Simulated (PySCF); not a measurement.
**C$_{4}$H$_{11}$NOSi (SMILES [H]/N=C/CCO[SiH2]C): density, localisation and related maps**

Input

```
{"job": {"kind": "nmr", "xc": "PBE0", "basis": "pcSseg-1"}, "charge": 0, "multiplicity": 1}
C     -2.723367     1.048507    -0.879899
Si    -2.027617    -0.432422     0.061980
O     -0.430648    -0.312560    -0.201670
C      0.587545    -1.163364     0.231150
C      1.947971    -0.592376    -0.174650
C      2.244943     0.670991     0.563899
N      3.332794     0.809350     1.170817
H     -3.804333     1.064900    -0.793100
H     -2.475741     1.005802    -1.935976
H     -2.346597     1.989495    -0.491455
H     -2.544783    -1.707736    -0.451936
H     -2.322308    -0.367013     1.500129
H      0.539429    -1.282778     1.320446
H      0.454052    -2.153489    -0.221345
H      1.918148    -0.369472    -1.244276
H      2.736044    -1.318912     0.019987
H      1.442147     1.418515     0.519338
H      3.463559     1.698878     1.648279
```

Run with:

```sh
OMP_NUM_THREADS=1 python probes_run.py task.json out
```

Geometry: GFN2-xTB.

The calculation used PBE0/pcSseg-1, SCF density, gas phase, non-relativistic (PySCF 2.14.0).

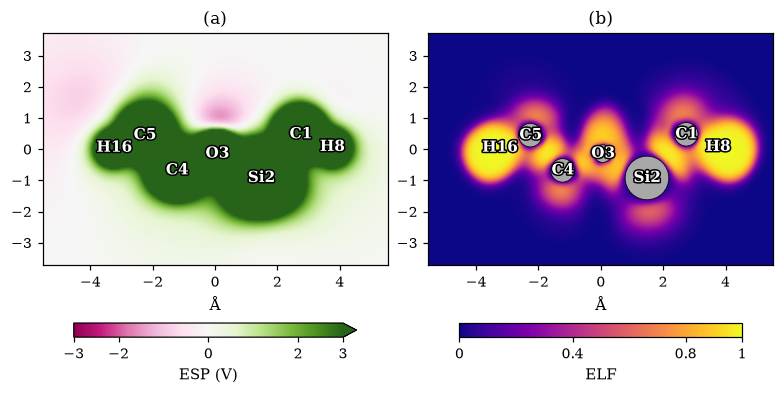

Figure 1. (a) molecular electrostatic potential; (b) electron localisation function on the plane of atoms O3, C4 and C5. Grey discs cover the atomic cores in the ELF map.

Question: Describe what can be read from this map.

Answer:
- Atoms in the plane: C, Si, O and H.
- C–O (1.40 Å): the ELF peaks at about 0.90 between the atoms; a shared but strongly polarised pair.
- Si–O (1.62 Å): the ELF peaks at about 0.85 between the atoms; a polar covalent bond.
- C–Si (1.89 Å): the ELF peaks at about 0.95 between the atoms; localised, covalent bonding.
- C–H (1.08 Å): the ELF climbs to about 1 towards the hydrogen, as it does in any bond to H; an ordinary covalent bond to hydrogen.
- The ELF also peaks beside O3, away from the bonds: lone-pair regions.
- In this plane, outside the dense part of the molecule, the potential is most negative (−1.5 V) near O3.

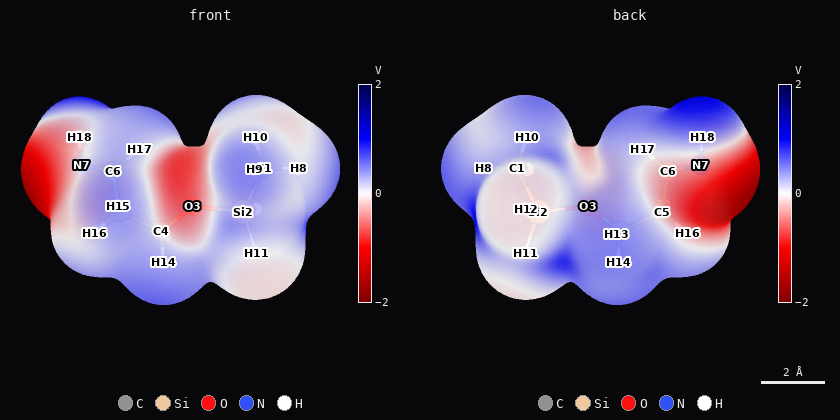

Figure 2. The electrostatic potential painted on the density surface at 0.001 e/bohr³, seen from the front and from behind; red is negative and blue positive.

Question: Which sites attract a positive test charge, and which a negative one?

Answer: A positive charge is drawn to the negative regions and a negative charge to the positive ones. The most negative region (about −1.7 V, or −39 kcal/mol for a unit charge) lies over N7, the most positive (about +1.1 V, or +25 kcal/mol for a unit charge) over Si2 and H18. N7 is a likely acceptor of a hydrogen bond.

Question: What dipole moment does the calculation give?

Answer: Its dipole moment is 1.70 D.

The PBE0/pcSseg-1 NMR shielding run behind this (18 atoms in its input) needed 35 s of wall time on one thread of Intel Xeon Platinum 8488C, with a peak memory of 0.82 GiB. The host was shared with other jobs.
